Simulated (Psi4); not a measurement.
**Run report: C₂H₈OSi, single-point calculation**

The run: single-point calculation of C₂H₈OSi, SMILES CO[SiH2]C. Method and program: TPSSh/6-31G*, RKS (Psi4 1.11).

The geometry comes from this level: PBE0-D4/def2-TZVP.

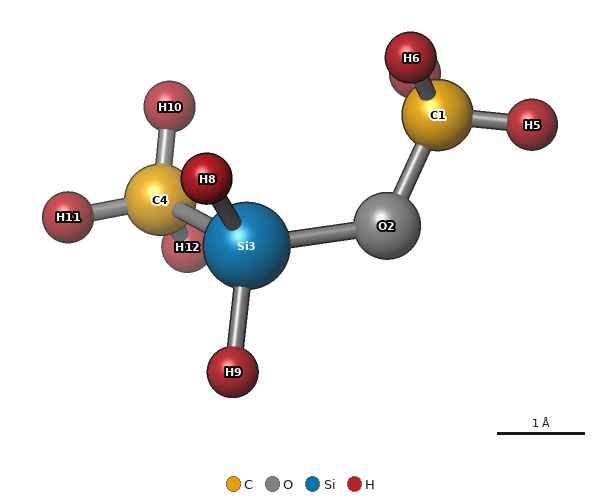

The input geometry (ball-and-stick view, seen at a tilt; atoms are numbered from 1 in the order of the input). Bond lengths as drawn: C–H 1.09 to 1.10 Å, C–O 1.41 Å, C–Si 1.86 Å, H–Si 1.48 to 1.49 Å and O–Si 1.65 Å.

Input (c2h8osi.dat):
```
memory 1.6 GB

molecule system {
  0 1
  C      0.090900     1.599500    -1.010700
  O      0.715300     0.340300    -1.046300
  Si     0.813100    -0.647300     0.266900
  C     -0.854200    -1.277000     0.813400
  H      0.306500     2.118000    -1.946800
  H      0.464400     2.214400    -0.182200
  H     -0.997200     1.508100    -0.911500
  H      1.443100     0.096400     1.398500
  H      1.691700    -1.767900    -0.148800
  H     -1.508800    -0.460000     1.127200
  H     -0.737300    -1.953800     1.664700
  H     -1.350500    -1.825700     0.009500
  units angstrom
  symmetry c1
}

set {
  basis    6-31G*
  scf_type df
  guess    gwh
}

result, w = energy("tpssh", return_wfn=True)
```

Machine: 1 thread of AMD EPYC (Zen 3), 16 GiB of memory available, shared host.

Command:
```bash
psi4 -n 1 c2h8osi.dat c2h8osi.out
```

Output:
```
Psi4 1.11 release

   => Loading Basis Set <=

    Name: 6-31G*
    Role: ORBITAL
    Keyword: BASIS

         ---------------------------------------------------------
                                   SCF
                              RKS Reference
                        1 Threads,   1525 MiB Core
         ---------------------------------------------------------

  ==> Geometry <==

    Molecular point group: c1
    Full point group: C1

    Geometry (in Angstrom), charge = 0, multiplicity = 1:

       Center              X                  Y                   Z               Mass
    ------------   -----------------  -----------------  -----------------  -----------------
         C           -0.229167018789     1.716124079837    -0.871058946556    12.000000000000
         O            0.395232981211     0.456924079837    -0.906658946556    15.994914619570
         SI           0.493032981211    -0.530675920163     0.406541053444    27.976926534650
         C           -1.174267018789    -1.160375920163     0.953041053444    12.000000000000
         H           -0.013567018789     2.234624079837    -1.807158946556     1.007825032230
         H            0.144332981211     2.331024079837    -0.042558946556     1.007825032230
         H           -1.317267018789     1.624724079837    -0.771858946556     1.007825032230
         H            1.123032981211     0.213024079837     1.538141053444     1.007825032230
         H            1.371632981211    -1.651275920163    -0.009158946556     1.007825032230
         H           -1.828867018789    -0.343375920163     1.266841053444     1.007825032230
         H           -1.057367018789    -1.837175920163     1.804341053444     1.007825032230
         H           -1.670567018789    -1.709075920163     0.149141053444     1.007825032230

  Running in c1 symmetry.

  Rotational constants: A =      0.35632  B =      0.12439  C =      0.10351 [cm^-1]
  Rotational constants: A =  10682.14216  B =   3729.23053  C =   3103.18828 [MHz]
  Nuclear repulsion =  179.311748744828208

  Charge       = 0
  Multiplicity = 1
  Electrons    = 42
  Nalpha       = 21
  Nbeta        = 21

  ==> Algorithm <==

  SCF Algorithm Type is DF.
  DIIS enabled.
  MOM disabled.
  Fractional occupation disabled.
  Guess Type is GWH.
  Energy threshold   = 1.00e-06
  Density threshold  = 1.00e-06
  Integral threshold = 1.00e-12

  ==> Primary Basis <==

  Basis Set: 6-31G*
    Blend: 6-31G*
    Number of shells: 42
    Number of basis functions: 80
    Number of Cartesian functions: 80
    Spherical Harmonics?: false
    Max angular momentum: 2

  ==> DFT Potential <==

   => LibXC <=

    Version 7.1.2

   => Composite Functional: TPSSH <=

    TPSSh Hyb-GGA Exchange-Correlation Functional

    Deriv               =              1
    GGA                 =           TRUE
    Meta                =           TRUE

    Exchange Hybrid     =           TRUE
    MP2 Hybrid          =          FALSE

   => Exchange Functionals <=

    0.9000   Tao, Perdew, Staroverov & Scuseria

   => Exact (HF) Exchange <=

    0.1000               HF

   => Correlation Functionals <=

    1.0000   Tao, Perdew, Staroverov & Scuseria

   => LibXC Density Thresholds  <==

    XC_HYB_MGGA_XC_TPSSH:  1.00E-15

   => Molecular Quadrature <=

    Radial Scheme          =       TREUTLER
    Pruning Scheme         =           NONE
    Nuclear Scheme         =       TREUTLER

    Blocking Scheme        =         OCTREE
    BS radius alpha        =              1
    Pruning alpha          =              1
    Radial Points          =             75
    Spherical Points       =            302
    Total Points           =         258086
    Total Blocks           =           1968
    Max Points             =            256
    Max Functions          =             80
    Weights Tolerance      =       1.00E-15

   => Loading Basis Set <=

    Name: (6-31G* AUX)
    Role: JKFIT
    Keyword: DF_BASIS_SCF

  ==> Integral Setup <==

  DFHelper Memory: AOs need 0.031 GiB; user supplied 0.031 GiB.
  SCF_SUBTYPE=INCORE selected. In-core MEM_DF algorithm will be used.
  Using in-core AOs.

  ==> MemDFJK: Density-Fitted J/K Matrices <==

    J tasked:                   Yes
    K tasked:                   Yes
    wK tasked:                   No
    Memory [MiB]:                31
    Algorithm:                 Core
    Schwarz Cutoff:           1E-12
    Mask sparsity (%):       0.4062
    Fitting Condition:        1E-10

   => Auxiliary Basis Set <=

  Basis Set: (6-31G* AUX)
    Blend: CC-PVDZ-JKFIT
    Number of shells: 180
    Number of basis functions: 573
    Number of Cartesian functions: 573
    Spherical Harmonics?: false
    Max angular momentum: 3

  Cached 50.0% of DFT collocation blocks in 0.606 [GiB].

  Minimum eigenvalue in the overlap matrix is 8.8758092200E-03.
  Reciprocal condition number of the overlap matrix is 1.3584062224E-03.
    Using symmetric orthogonalization.

  ==> Pre-Iterations <==

  SCF Guess: Generalized Wolfsberg-Helmholtz applied to core Hamiltonian.

   -------------------------------------------------------
    Irrep   Nso     Nmo     Nalpha   Nbeta   Ndocc  Nsocc
   -------------------------------------------------------
     A         80      80      21      21      21       0
   -------------------------------------------------------
    Total      80      80      21      21      21       0
   -------------------------------------------------------

  ==> Iterations <==

                           Total Energy        Delta E     RMS |[F,P]|

   @DF-RKS iter   1:  -439.73125208755198   -4.39731e+02   4.88820e-02 ADIIS/DIIS
   @DF-RKS iter   2:  -436.94127125847416    2.78998e+00   3.67045e-02 ADIIS/DIIS
   @DF-RKS iter   3:  -442.94983927893298   -6.00857e+00   3.14656e-02 ADIIS/DIIS
   @DF-RKS iter   4:  -445.67461581760847   -2.72478e+00   5.29340e-03 ADIIS/DIIS
   @DF-RKS iter   5:  -445.72642334863133   -5.18075e-02   4.31275e-03 ADIIS/DIIS
   @DF-RKS iter   6:  -445.77840242361913   -5.19791e-02   1.05358e-03 ADIIS/DIIS
   @DF-RKS iter   7:  -445.78095234824991   -2.54992e-03   3.92821e-04 ADIIS/DIIS
   @DF-RKS iter   8:  -445.78149682708624   -5.44479e-04   1.05312e-04 ADIIS/DIIS
   @DF-RKS iter   9:  -445.78152895290231   -3.21258e-05   2.08807e-05 DIIS
   @DF-RKS iter  10:  -445.78153018204745   -1.22915e-06   6.58998e-06 DIIS
   @DF-RKS iter  11:  -445.78153031956896   -1.37522e-07   9.59745e-07 DIIS
  Energy and wave function converged.

  ==> Post-Iterations <==

   Electrons on quadrature grid:
      Ntotal   =   42.0000138573 ; deviation = 1.386e-05

    Orbital Energies [Eh]
    ---------------------

    Doubly Occupied:

       1A    -66.001241     2A    -19.065444     3A    -10.170501
       4A    -10.105518     5A     -5.221988     6A     -3.571342
       7A     -3.568985     8A     -3.568432     9A     -0.984764
      10A     -0.683753    11A     -0.663618    12A     -0.507393
      13A     -0.435023    14A     -0.431634    15A     -0.417543
      16A     -0.391318    17A     -0.383262    18A     -0.322735
      19A     -0.319254    20A     -0.280428    21A     -0.254266

    Virtual:

      22A      0.037335    23A      0.066684    24A      0.103698
      25A      0.118743    26A      0.131908    27A      0.145002
      28A      0.160083    29A      0.165756    30A      0.174309
      31A      0.182406    32A      0.195773    33A      0.251942
      34A      0.280850    35A      0.346699    36A      0.386096
      37A      0.476918    38A      0.514164    39A      0.561702
      40A      0.568535    41A      0.610968    42A      0.686231
      43A      0.698894    44A      0.744337    45A      0.756001
      46A      0.788584    47A      0.849669    48A      0.865476
      49A      0.886584    50A      0.907915    51A      0.935107
      52A      0.963669    53A      1.001531    54A      1.053891
      55A      1.101632    56A      1.118539    57A      1.162385
      58A      1.212630    59A      1.216840    60A      1.304950
      61A      1.499888    62A      1.544183    63A      1.681883
      64A      1.714916    65A      1.744621    66A      1.920135
      67A      2.069069    68A      2.100811    69A      2.165926
      70A      2.201585    71A      2.292048    72A      2.302158
      73A      2.389460    74A      2.421747    75A      2.650518
      76A      2.775565    77A      2.992172    78A      3.845494
      79A      4.209830    80A      4.251426

    Final Occupation by Irrep:
              A
    DOCC [    21 ]
    NA   [    21 ]
    NB   [    21 ]

  @DF-RKS Final Energy:  -445.78153031956896

   => Energetics <=

    Nuclear Repulsion Energy =            179.3117487448282077
    One-Electron Energy =                -968.6511737908216446
    Two-Electron Energy =                 382.8266432324720085
    DFT Exchange-Correlation Energy =     -39.2687485060474728
    Empirical Dispersion Energy =           0.0000000000000000
    VV10 Nonlocal Energy =                  0.0000000000000000
    Total Energy =                       -445.7815303195689580

Computation Completed

Properties will be evaluated at   0.000000,   0.000000,   0.000000 [a0]

Properties computed using the SCF density matrix

 Multipole Moments:

 ------------------------------------------------------------------------------------
     Multipole            Electronic (a.u.)      Nuclear  (a.u.)        Total (a.u.)
 ------------------------------------------------------------------------------------

 L = 1.  Multiply by 2.5417464519 to convert [e a0] to [Debye]
 Dipole X            :          2.5337716           -3.0328494           -0.4990779
 Dipole Y            :         -0.5523430            0.7991866            0.2468436
 Dipole Z            :         -1.7303914            1.9991871            0.2687957
 Magnitude           :                                                    0.6182731

 ------------------------------------------------------------------------------------

	total time  =         20 seconds =       0.33 minutes

    Psi4 run time: 0:00:19.63
```

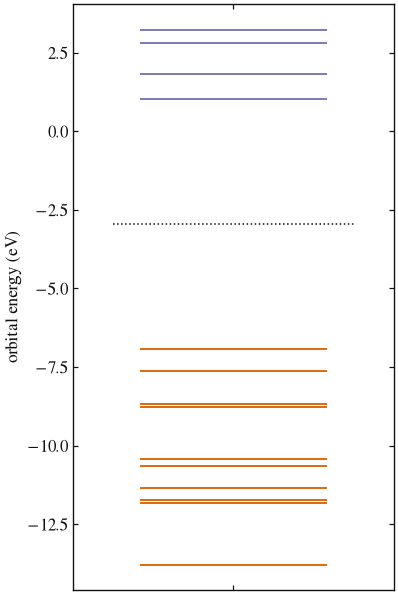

Orbital energies near the frontier; the dotted line parts filled from empty levels, and levels within 0.02 eV of each other stand side by side. Highest filled −6.92 eV, lowest empty 1.02 eV, 7.94 eV apart.

Key numbers:

| quantity | value |
| --- | --- |
| outcome | converged |
| total energy | −445.781530 hartree |
| basis functions | 80 |
| HOMO | −6.92 eV |
| LUMO | 1.02 eV |
| dipole moment | 1.57 D |
| wall time | 21 s |
| peak memory | 0.86 GiB |
